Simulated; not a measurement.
**Be$_{2}$ZnO$_{3}$: density, localisation and related maps**

The calculation's input:

```
crystal:
  lattice:
    - [-1.4057341488, 1.4057341488, 5.9619261812]
    - [1.4057341488, -1.4057341488, 5.9619261812]
    - [1.4057341488, 1.4057341488, -5.9619261812]
  atoms:
    - { symbol: Be, position: [0.6821690757, 0.6821690757, 0.0] }
    - { symbol: Be, position: [0.3178309243, 0.3178309243, 0.0] }
    - { symbol: Zn, position: [0.0, 0.0, 0.0] }
    - { symbol: O, position: [0.1801343628, 0.1801343628, 0.0] }
    - { symbol: O, position: [0.8198656372, 0.8198656372, 0.0] }
    - { symbol: O, position: [0.5, 0.5, 0.0] }
basis:
  ecutwfc: 420
kpoints:
  mp_grid: { grid: [14, 14, 14] }
  band_path:
    path:
      - [[0.0, 0.0, 0.0], [0.0, 0.0, 0.5], [0.25, 0.25, 0.25], [0.0, 0.5, 0.0], [0.0, 0.0, 0.0], [0.5, 0.5, -0.5], [0.26389867, 0.73610133, -0.26389867]]
      - [[-0.26389867, 0.26389867, 0.26389867], [0.0, 0.0, 0.0]]
      - [[0.0, 0.0, 0.5], [-0.02779734, 0.02779734, 0.5]]
      - [[0.5, 0.5, -0.02779734], [0.5, 0.5, -0.5]]
    npoints: 14
hamiltonian:
  xc: pbe
scf:
  occupations: { method: gaussian, width: 0.02 }
  n_extra_bands: 15
output:
  forces: true
  stress: true
  eigenvalues: true
  populations: true
  dos: { projected: true, de: 0.02, nscf_kmesh: { grid: [21, 21, 21] } }
  bader: true
  write_density: true
  write_potential: true
  elf: true
  volumetric_format: npy
```

Run with:

```sh
dft run input.yaml --threads 1 --pin off --max-ram 2560MiB --backend cpu --events-out ev --progress --plain --runs-dir out
```

Below, planes, directions and counts refer to the conventional cell (a = 2.81 Å, b = 2.81 Å, c = 11.92 Å, α = 90.00°, β = 90.00°, γ = 90.00°).

Space group I4/mmm; a structure generated by program, which may or may not match a known phase.

Theory: DFT PBE, scalar-relativistic, plane waves, PAW.

In a PAW calculation such maps are meaningful between the atoms, not at the nuclei.

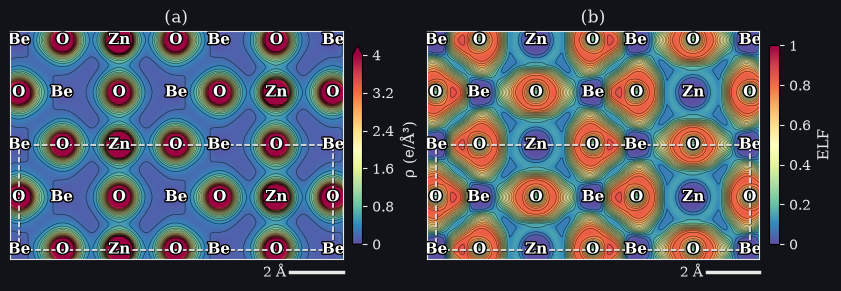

Figure 1. (a) valence charge density (pseudo); (b) ELF on the (11̄0) plane of the conventional cell.

What do the fields say about this system?

- The section cuts through Be, Zn and O sites.
- Be–O (1.64 Å): the density is about 0.96 e/Å³ at the midpoint; the ELF peaks at about 0.85 in the valence shell of O, 0.7 Å from its nucleus, and is about 0.85 at the midpoint.
- Zn–O (1.99 Å): ρ at the midpoint is about 0.57 e/Å³; the ELF peaks at about 0.80 in the valence shell of O, 0.6 Å from its nucleus, and is about 0.20 at the midpoint; no localised pair shows between them.
- Zn–O (2.15 Å): the density is about 0.38 e/Å³ at the midpoint; the ELF peaks at about 0.85 in the valence shell of O, 0.6 Å from its nucleus, and drops to about 0.10 between the two atoms: no shared electron pair shows on this line.
- Between the atoms the lowest density in this plane is 0.13 e/Å³.

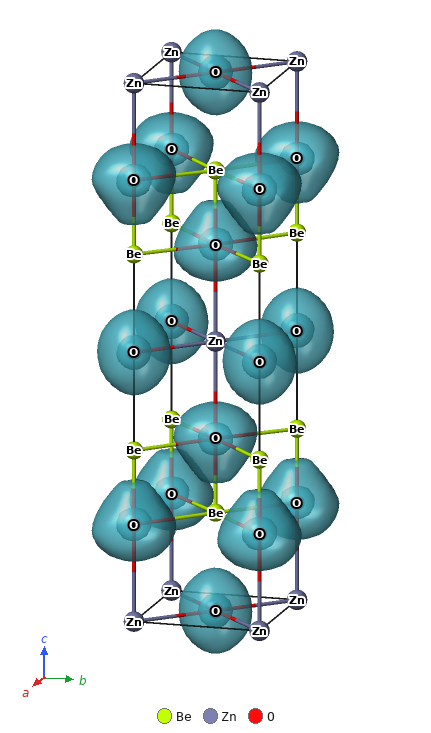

Figure 2. Isosurface of the electron localisation function at 0.7 (cyan), seen at an oblique angle. Only the valence region is drawn (cores and ρ < 0.01 e/Å³ removed). Sticks mark near contacts.

Where are the electrons localised?

The ELF exceeds this value in six regions wrapped around O (the valence shell of each), counted in one cell of 12 atoms. Regions shared between cells count once.

What Bader charges does the calculation give?

Electrons move from Be and Zn towards O. Bader charges: Be +1.74, Zn +1.31 and O −1.70 to −1.40 e.

Does the calculation give a band gap?

It is gapped, with a Kohn–Sham gap of 2.4 eV on the k-point mesh (the band edges may lie off the mesh, which would make the gap smaller).

Time and hardware: the PBE single point behind this (6 atoms in its input) needed 2 min of wall time on one thread of Arm Neoverse V2, with a peak memory of 0.8 GiB. The host was shared with other jobs. The program was a development build.
